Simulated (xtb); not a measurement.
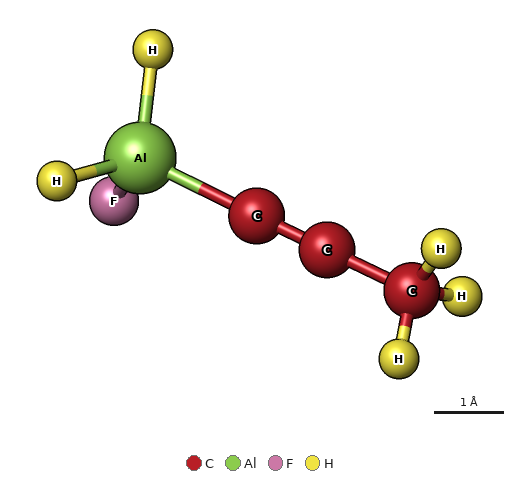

*The structure as given in the input (ball-and-stick view, seen at a tilt). Sticks mark near contacts.*

Bond lengths as drawn: Al–C 2.01 Å, Al–F 1.70 Å, Al–H 1.60 Å, C–C 1.21 to 1.46 Å and C–H 1.09 Å.

## Geometry relaxation, with input and output: C$_{3}$H$_{5}$AlF (charge −1) (part 1 of 3)

- system: C$_{3}$H$_{5}$AlF, charge −1
- method: GFN2-xTB (xtb 6.7.1 later snapshot)

The geometry comes from this level: GFN2-xTB.

**Log**
```
* xtb version 6.7.1
   ID    Z sym.   atoms
    1    6 c      1-3
    2   13 al     4
    3    9 f      5
    4    1 h      6-10

           -------------------------------------------------
          |                Calculation Setup                |
           -------------------------------------------------

          program call               : xtb mol.coord --gfn 2 --opt vtight --parallel 1
          coordinate file            : mol.coord
          omp threads                :                     1

           -------------------------------------------------
          |                 G F N 2 - x T B                 |
           -------------------------------------------------

      * Hamiltonian:
        H0-scaling (s, p, d)           1.850000    2.230000    2.230000
        zeta-weighting                 0.500000
      * Dispersion:
        s8                             2.700000
        a1                             0.520000
        a2                             5.000000
        s9                             5.000000
      * Repulsion:
        kExp                           1.500000    1.000000
        rExp                           1.000000
      * Coulomb:
        alpha                          2.000000
        third order                    shell-resolved
        anisotropic                    true
        a3                             3.000000
        a5                             4.000000
        cn-shift                       1.200000
        cn-exp                         4.000000
        max-rad                        5.000000

          ...................................................
          :                      SETUP                      :
          :.................................................:
          :  # basis functions                  31          :
          :  # atomic orbitals                  30          :
          :  # shells                           16          :
          :  # electrons                        28          :
          :  max. iterations                   250          :
          :  Hamiltonian                  GFN2-xTB          :
          :  restarted?                      false          :
          :  GBSA solvation                  false          :
          :  PC potential                    false          :
          :  electronic temp.          300.0000000     K    :
          :  accuracy                    1.0000000          :
          :  -> integral cutoff          0.2500000E+02      :
          :  -> integral neglect         0.1000000E-07      :
          :  -> SCF convergence          0.1000000E-05 Eh   :
          :  -> wf. convergence          0.1000000E-03 e    :
          :  Broyden damping             0.4000000          :
          :  net charge                         -1          :
          :  unpaired electrons                  0          :
          ...................................................

 iter      E             dE          RMSdq      gap      omega  full diag
   1    -15.0736338 -0.150736E+02  0.106E+01    4.75       0.0  T
   2    -15.1101781 -0.365443E-01  0.666E+00    5.22       1.0  T
   3    -15.1913885 -0.812104E-01  0.392E+00    5.83       1.0  T
   4    -15.1915676 -0.179096E-03  0.320E+00    5.23       1.0  T
   5    -15.2410388 -0.494712E-01  0.136E+00    5.11       1.0  T
   6    -15.2411302 -0.913781E-04  0.609E-01    5.10       1.0  T
   7    -15.2420158 -0.885621E-03  0.124E-01    5.14       1.0  T
   8    -15.2420588 -0.429560E-04  0.663E-02    5.16       1.0  T
   9    -15.2420596 -0.810864E-06  0.253E-02    5.16       1.2  T
  10    -15.2420598 -0.209672E-06  0.270E-03    5.16      11.7  T
  11    -15.2420598 -0.752499E-08  0.104E-03    5.16      30.3  T
  12    -15.2420598 -0.149041E-08  0.313E-04    5.16     101.0  T
  13    -15.2420598 -0.183320E-10  0.834E-05    5.16     379.2  T

   *** convergence criteria satisfied after 13 iterations ***

         #    Occupation            Energy/Eh            Energy/eV
      -------------------------------------------------------------
         1        2.0000           -0.5737284             -15.6119
       ...           ...                  ...                  ...
         8        2.0000           -0.2790710              -7.5939
         9        2.0000           -0.2787837              -7.5861
        10        2.0000           -0.2522632              -6.8644
        11        2.0000           -0.2210828              -6.0160
        12        2.0000           -0.2204221              -5.9980
        13        2.0000           -0.2031033              -5.5267
        14        2.0000           -0.1952170              -5.3121 (HOMO)
        15                         -0.0057310              -0.1559 (LUMO)
        16                          0.0017039               0.0464
        17                          0.0761282               2.0716
        18                          0.1061179               2.8876
        19                          0.1410433               3.8380
       ...                                ...                  ...
        30                          1.4112981              38.4034
      -------------------------------------------------------------
                  HL-Gap            0.1894860 Eh            5.1562 eV
             Fermi-level           -0.1004740 Eh           -2.7340 eV

 SCC (total)                   0 d,  0 h,  0 min,  0.005 sec
 SCC setup                      ...        0 min,  0.000 sec (  2.610%)
 Dispersion                     ...        0 min,  0.000 sec (  0.949%)
 classical contributions        ...        0 min,  0.000 sec (  0.159%)
 integral evaluation            ...        0 min,  0.001 sec ( 12.009%)
 iterations                     ...        0 min,  0.003 sec ( 59.266%)
 molecular gradient             ...        0 min,  0.001 sec ( 23.580%)
 printout                       ...        0 min,  0.000 sec (  1.183%)

         :::::::::::::::::::::::::::::::::::::::::::::::::::::
         ::                     SUMMARY                     ::
         :::::::::::::::::::::::::::::::::::::::::::::::::::::
         :: total energy             -15.042812096056 Eh    ::
         :: gradient norm              0.000717527584 Eh/a0 ::
         :: HOMO-LUMO gap              5.156176608012 eV    ::
         ::.................................................::
         :: SCC energy               -15.242062722117 Eh    ::
         :: -> isotropic ES            0.153261897189 Eh    ::
         :: -> anisotropic ES          0.013769136706 Eh    ::
         :: -> anisotropic XC          0.007434191592 Eh    ::
         :: -> dispersion             -0.006203119766 Eh    ::
         :: repulsion energy           0.199250626062 Eh    ::
         :: add. restraining           0.000000000000 Eh    ::
         :: total charge              -1.000000000000 e     ::
         :::::::::::::::::::::::::::::::::::::::::::::::::::::

      -----------------------------------------------------------
     |                   =====================                   |
     |                        A N C O P T                        |
     |                   =====================                   |
     |               Approximate Normal Coordinate               |
     |                Rational Function Optimizer                |
      -----------------------------------------------------------

          ...................................................
          :                      SETUP                      :
          :.................................................:
          :   optimization level         verytight          :
          :   max. optcycles                   200          :
          :   ANC micro-cycles                  20          :
          :   degrees of freedom                24          :
          :.................................................:
          :   RF solver                   davidson          :
          :   write xtbopt.log                true          :
          :   linear?                        false          :
          :   energy convergence         0.1000000E-06 Eh   :
          :   grad. convergence          0.2000000E-03 Eh/α :
          :   maximum RF displ.          1.0000000          :
          :   Hlow (freq-cutoff)         0.1000000E-01      :
          :   Hmax (freq-cutoff)         5.0000000          :
          :   S6 in model hess.         20.0000000          :
          ...................................................

generating ANC from exact Hessian ...
Using Lindh-Hessian (1995)
 Shifting diagonal of input Hessian by    9.8412608067665261E-003
 Lowest  eigenvalues of input Hessian
    0.000000    0.000000    0.000000    0.000000    0.000000    0.000000
    0.010000    0.010801    0.011295    0.014108    0.015002    0.024032
    0.026130    0.032424    0.050875    0.083740    0.087353    0.112251
 Highest eigenvalues
    0.432827    1.004988    1.086199    1.137258    1.201933    2.300245

........................................................................
.............................. CYCLE    1 ..............................
........................................................................

 iter      E             dE          RMSdq      gap      omega  full diag
   1    -15.2420598 -0.152421E+02  0.288E-05    5.16       0.0  T
   2    -15.2420598 -0.371791E-11  0.228E-05    5.16    1389.8  T
   3    -15.2420598 -0.371259E-12  0.110E-05    5.16    2864.3  T
     SCC iter.                  ...        0 min,  0.001 sec
     gradient                   ...        0 min,  0.001 sec
 * total energy  :   -15.0428121 Eh     change       -0.2034817E-10 Eh
   gradient norm :     0.0007176 Eh/α   predicted     0.0000000E+00 (-100.00%)
   displ. norm   :     0.0157797 α      lambda       -0.2314914E-05
   maximum displ.:     0.0138016 α      in ANC's #1, #3, #11, ...

........................................................................
.............................. CYCLE    2 ..............................
........................................................................

 iter      E             dE          RMSdq      gap      omega  full diag
   1    -15.2418934 -0.152419E+02  0.381E-02    5.16       0.0  T
   2    -15.2418935 -0.373694E-07  0.247E-02    5.16       1.3  T
   3    -15.2418921  0.141319E-05  0.121E-02    5.16       2.6  T
   4    -15.2418933 -0.128112E-05  0.448E-03    5.16       7.1  T
   5    -15.2418936 -0.210316E-06  0.113E-03    5.16      27.9  T
   6    -15.2418936 -0.347605E-09  0.457E-04    5.16      69.2  T
   7    -15.2418936 -0.123528E-10  0.154E-04    5.16     205.9  T
     SCC iter.                  ...        0 min,  0.002 sec
     gradient                   ...        0 min,  0.001 sec
 * total energy  :   -15.0428144 Eh     change       -0.2312179E-05 Eh
   gradient norm :     0.0004907 Eh/α   predicted    -0.1158692E-05 ( -49.89%)
   displ. norm   :     0.0236477 α      lambda       -0.2811625E-05
   maximum displ.:     0.0206557 α      in ANC's #1, #6, #5, ...

........................................................................
.............................. CYCLE    3 ..............................
........................................................................

 iter      E             dE          RMSdq      gap      omega  full diag
   1    -15.2417636 -0.152418E+02  0.518E-02    5.16       0.0  T
   2    -15.2417637 -0.102530E-06  0.330E-02    5.16       1.0  T
   3    -15.2417630  0.668356E-06  0.900E-03    5.16       3.5  T
   4    -15.2417632 -0.226488E-06  0.700E-03    5.16       4.5  T
   5    -15.2417637 -0.482170E-06  0.138E-03    5.16      22.9  T
   6    -15.2417637 -0.491251E-10  0.185E-04    5.16     171.1  T
   7    -15.2417637 -0.352465E-10  0.668E-05    5.16     473.7  T
     SCC iter.                  ...        0 min,  0.002 sec
     gradient                   ...        0 min,  0.001 sec
 * total energy  :   -15.0428167 Eh     change       -0.2296981E-05 Eh
   gradient norm :     0.0006273 Eh/α   predicted    -0.1406534E-05 ( -38.77%)
   displ. norm   :     0.0247223 α      lambda       -0.2345014E-05
   maximum displ.:     0.0213788 α      in ANC's #1, #3, #7, ...

........................................................................
.............................. CYCLE    4 ..............................
........................................................................
```

Timing: the xtb run behind this (10 atoms in its input) took 0.07 s of wall time on one thread of Arm Neoverse V1. Launch command: `xtb mol.coord --gfn 2 --opt vtight --parallel 1 > run.log 2> xtb.err`. The host was shared, so the time is rough.
